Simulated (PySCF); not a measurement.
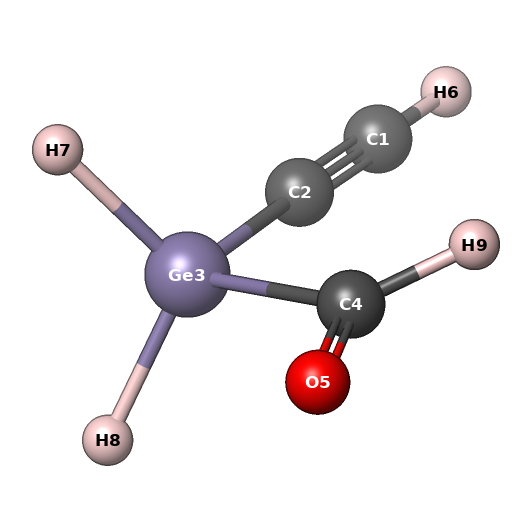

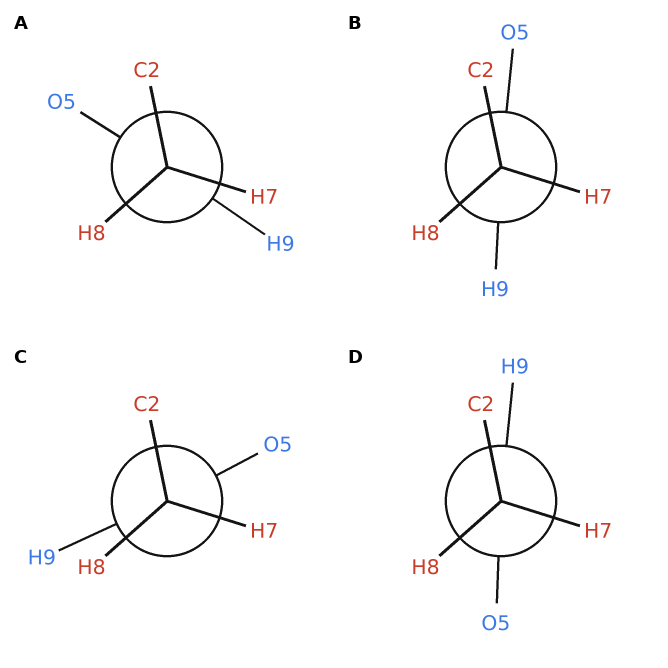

Depth is shown by fading: the farther an atom, the more it takes the colour of the background. Bonds that would overlap in a projection are set slightly apart. Computed geometry: PBE0-D3(BJ)/def2-SVP optimisation. No frequency run is at hand to confirm it as a minimum.

Q: Which Newman projection shows the view along Ge3–C4, with Ge3 in front?

A: D. The torsion angle C2–Ge3–C4–O5 is −166°, antiperiplanar (anti).

Timing: the PBE0-D3(BJ)/def2-SVP geometry optimisation behind this (9 atoms in its input) took 91 s of wall time on one thread of Arm Neoverse V1, with a peak memory of 0.43 GiB. The host was shared, so the time is rough.
